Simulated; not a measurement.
# Zr₂CF₂ MXene monolayer: how its atoms lie

Zr₂CF₂ MXene monolayer; a = 3.282 Å in the plane. The picture shows the structure after relaxing cell and atoms with PBE with D3(BJ) dispersion.

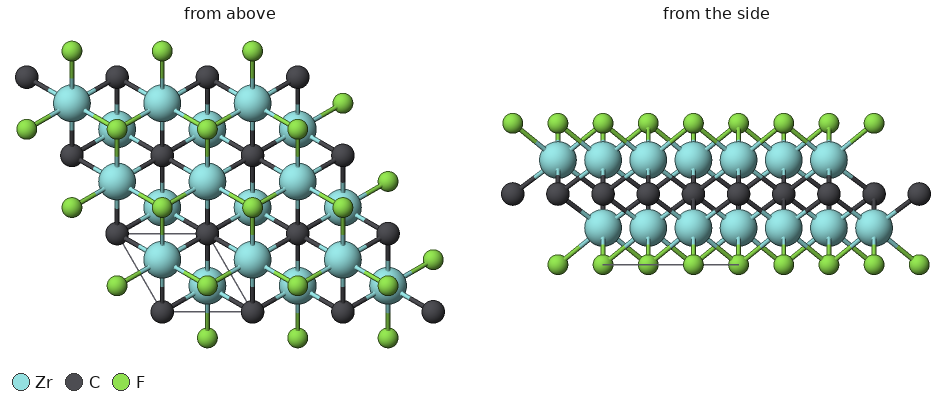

From bottom to top the planes hold F, Zr, C, Zr, F, and the layer measures 5.14 Å from the lowest to the highest nuclei. Around each Zr lie three C and three F, at the corners of an octahedron, 2.26–2.32 Å away. Seen from above, the upper and lower neighbours of Zr show at different places, turned by about 60°, which tells the octahedron from a prism.

Run time: 21 s on 4 threads of AMD EPYC 9R14 (Zen 4), shared host (cell relaxation, PBE-D3(BJ), Zr2CF2, 5 atoms, k-mesh 12×12×1, cutoff 420 eV).
